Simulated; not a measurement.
```
Sn Au Br
1.0
     4.17738    0.00000    0.00000
     0.00000   14.45089    0.00000
     0.00000    0.00000    9.00379
Sn Au Br
4 4 12
Cartesian
  0.0000 10.8668 2.2509
  2.0887 3.6413 2.2509
  0.0000 3.5841 6.7528
  2.0887 10.8096 6.7528
  0.0000 0.0000 4.5019
  2.0887 7.2254 4.5019
  0.0000 0.0000 0.0000
  2.0887 7.2254 0.0000
  0.0000 1.1111 2.2509
  2.0887 8.3366 2.2509
  0.0000 13.3398 6.7528
  2.0887 6.1143 6.7528
  0.0000 9.4442 5.0573
  2.0887 2.2188 5.0573
  0.0000 5.0067 3.9465
  2.0887 12.2321 3.9465
  0.0000 9.4442 8.4483
  2.0887 2.2188 8.4483
  0.0000 5.0067 0.5554
  2.0887 12.2321 0.5554
```

Space group Cmcm; a cell that goes back to a database of computed crystals (as listed there, or changed since), not necessarily the ambient phase; started from the NaFeF3-63 prototype, which need not be the ambient phase.

These are results of DFT, PBEsol, plane waves, PAW, not measurements.

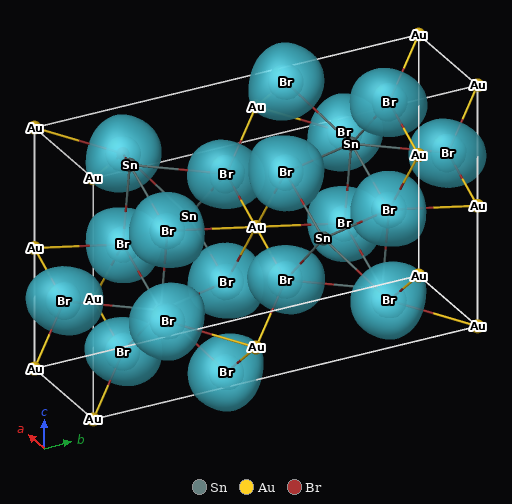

SnAuBr3. Isosurface of the electron localisation function at 0.65 (cyan), seen at an oblique angle. Core shells and regions of very low density are left out. Sticks mark near contacts.

### Identify the bonds, lone pairs and shells in this picture.

The surface consists of twelve regions wrapped around Br (the valence shell of each), counted in one cell of 20 atoms. Regions shared between cells count once. Along the contacts the grid gives the following. Au–Br (2.51 Å): the ELF is about 0.30 at the midpoint and 0.20 at its lowest between the atoms. Sn–Br (3.02 Å): the ELF is about 0.30 at the midpoint.

Timing: the PBEsol relaxation behind this (10 atoms in its input) took 2.4 min of wall time on 4 threads of Arm Neoverse V1, with a peak memory of 1.2 GiB. The command was `dft run input.yaml --threads 4 --pin off --max-ram 4608MiB --backend cpu --events-out ev --progress --plain --runs-dir out`. The host was shared, and the program was a development build.
